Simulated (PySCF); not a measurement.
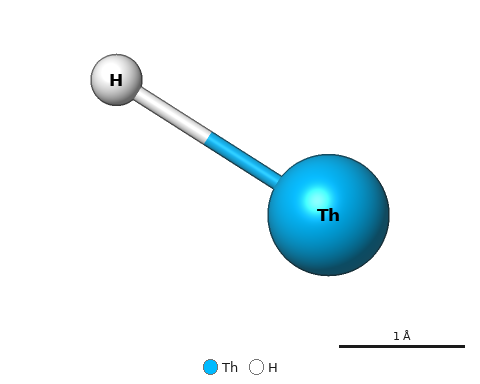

A diatomic species, drawn at its MN15/ANO-RCC-VDZP (UKS) bond length. Charge 0, doublet. Singly occupied orbitals: π↑. Program: PySCF 2.14.0; spin-free X2C-1e, Gaussian nucleus.

Give the equilibrium distance, the harmonic wavenumber and the dissociation energy to ground-configuration atoms with CCSD(T)/ANO-RCC-VDZP (ROHF); MN15/ANO-RCC-VDZP (UKS); MP2/ANO-RCC-VDZP (ROHF); PBE0/ANO-RCC-VDZP (UKS); r2SCAN/ANO-RCC-VDZP (UKS); wB97X/ANO-RCC-VDZP (UKS).

The species is ThH.

```json
{"level": "CCSD(T)/ANO-RCC-VDZP (ROHF)", "r_e (Å)": "2.021", "ω_e (cm⁻¹)": "1544", "D_e (eV)": "2.84"}
{"level": "MN15/ANO-RCC-VDZP (UKS)", "r_e (Å)": "2.011", "ω_e (cm⁻¹)": "1577", "D_e (eV)": "2.94"}
{"level": "MP2/ANO-RCC-VDZP (ROHF)", "r_e (Å)": "1.993", "ω_e (cm⁻¹)": "1615", "D_e (eV)": "2.56"}
{"level": "PBE0/ANO-RCC-VDZP (UKS)", "r_e (Å)": "2.031", "ω_e (cm⁻¹)": "1550", "D_e (eV)": "2.93"}
{"level": "r2SCAN/ANO-RCC-VDZP (UKS)", "r_e (Å)": "2.045", "ω_e (cm⁻¹)": "1526", "D_e (eV)": "3.01"}
{"level": "wB97X/ANO-RCC-VDZP (UKS)", "r_e (Å)": "2.026", "ω_e (cm⁻¹)": "1560", "D_e (eV)": "2.84"}
```

The determinant isn't a pure spin state (⟨S²⟩ up to 1.55).
